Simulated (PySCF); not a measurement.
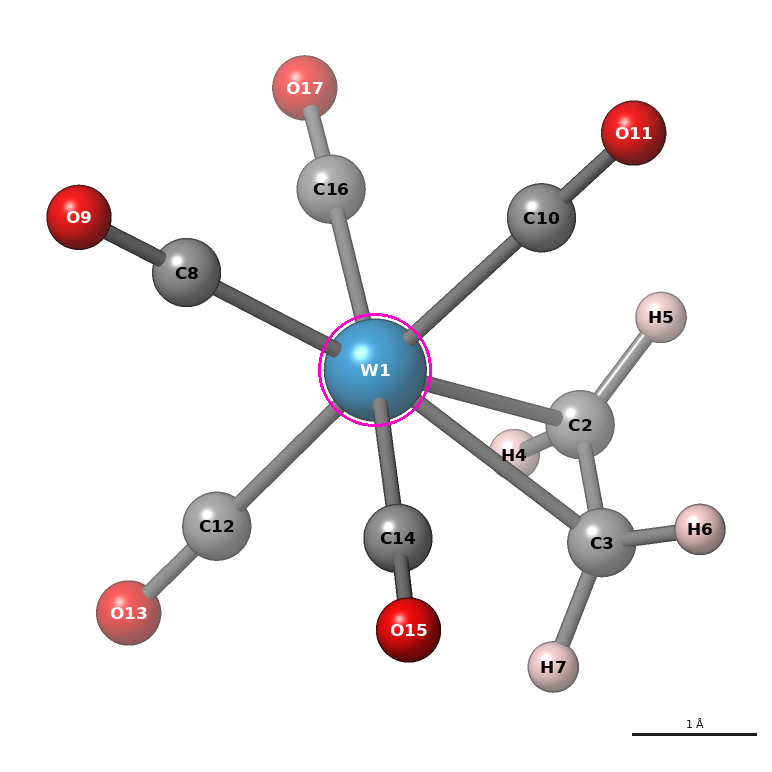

Orthographic view. Depth is shown by fading: the farther an atom, the more it takes the colour of the background. Charge 0, singlet. Computed geometry: PBE0-D3(BJ)/def2-SVP optimisation. No frequency run is at hand to confirm it as a minimum.

Question: Name the neighbours of the circled atom.

Answer: The circled atom is W1; it is bonded to C2, C3, C8, C10, C12, C14, C16.

Question: Which atom is nearest the viewer?

Answer: O15, 2.7 Å in front of the mean position.

Question: Which atom is farthest from the viewer?

Answer: H4, 2.3 Å behind the mean position.

Question: Of W1 and C14, which is nearer the viewer?

Answer: C14; the bond to W1 points away from the viewer, so it looks shorter than its 2.07 Å.

The PBE0-D3(BJ)/def2-SVP geometry optimisation behind this (17 atoms in its input) took 7.7 min (wall time) on one thread of Arm Neoverse V1, with a peak memory of 1.2 GiB. The host was shared with other jobs, which can slow a run.
